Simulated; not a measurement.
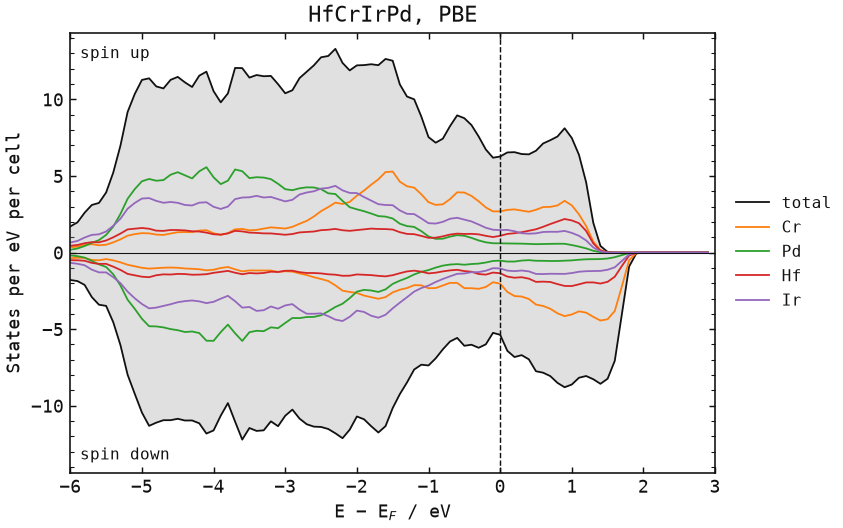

Density of states. Energies are counted from the Fermi level. The partial curves are projected on Löwdin-orthogonalised atomic shells. Spin-down states are drawn negative.

Calculation on HfCrIrPd, space group P1 (No. 1), 16 atoms in the cell; a = 6.87 Å, b = 6.77 Å, c = 5.62 Å, α = 90.60°, β = 84.65°, γ = 93.12°.

DFT PBE, scalar-relativistic, plane waves, PAW, spin-polarised, 5×5×6 k mesh, 420 eV cutoff, Gaussian smearing of 0.1 eV.

What is the density of states at the Fermi level?

Answer. It is a metal. The density of states at the Fermi level is about 12 per eV and cell (mean within 0.25 eV), or 0.78 per atom.

Is the cell magnetic? Give the net moment.

Answer. The two spin channels differ: the cell has a net moment of 4.6 μB, with spin up in the majority. Local moments are larger (8.4 μB in all) and partly cancel.

The structure was built from a prototype or by substitution, so it need not be a known phase. The atoms aren't at rest in this cell (largest force 0.3 eV/Å), so the relaxed material can differ. Spin-orbit coupling is left out, which matters for Ir and Hf.

The PBE single point behind this (16 atoms in its input) needed 4.6 min (wall time) on 4 threads of AMD EPYC 9R45 (Zen 5), with a peak memory of 4.5 GiB. Launch command: `dft run input.yaml --threads 4 --pin off --max-ram 9216MiB --backend cpu --events-out ev --progress --plain --runs-dir out`. The host was shared with other jobs. The program was a development build.
